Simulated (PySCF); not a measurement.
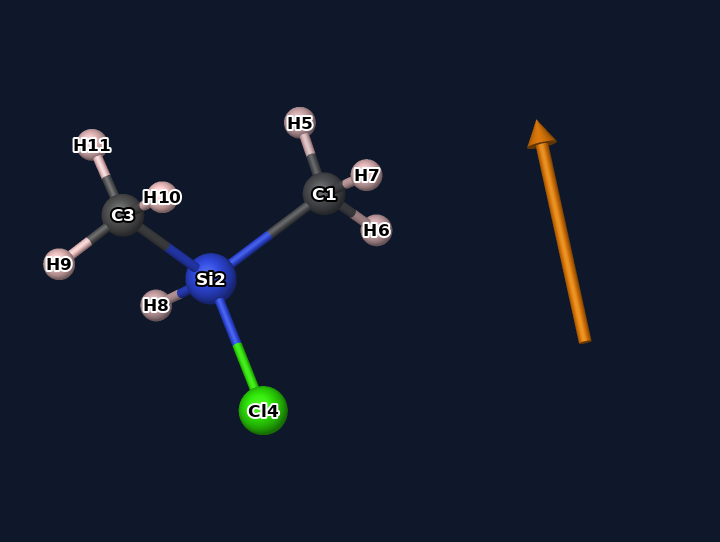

The arrow beside the molecule shows the direction of the dipole moment, from the negative to the positive end (its length means nothing). Computed geometry: GFN2-xTB optimisation. No frequency run is at hand to confirm it as a minimum. Method: PBE0/pcSseg-1, gas phase (PySCF 2.14.0).

### Estimate the dipole moment.

2.02 D; it points from the side of Cl4 to the side of H5, H11 (the outermost atoms at the two ends).

The geometry is semi-empirical. Around Si such bond lengths and angles can be off by a tenth of an ångström or more and by several degrees, and values that hang on the shape move with them.

Cost: the PBE0/pcSseg-1 NMR shielding run behind this (11 atoms in its input) needed 8.2 s of wall time on one thread (processor not recorded).
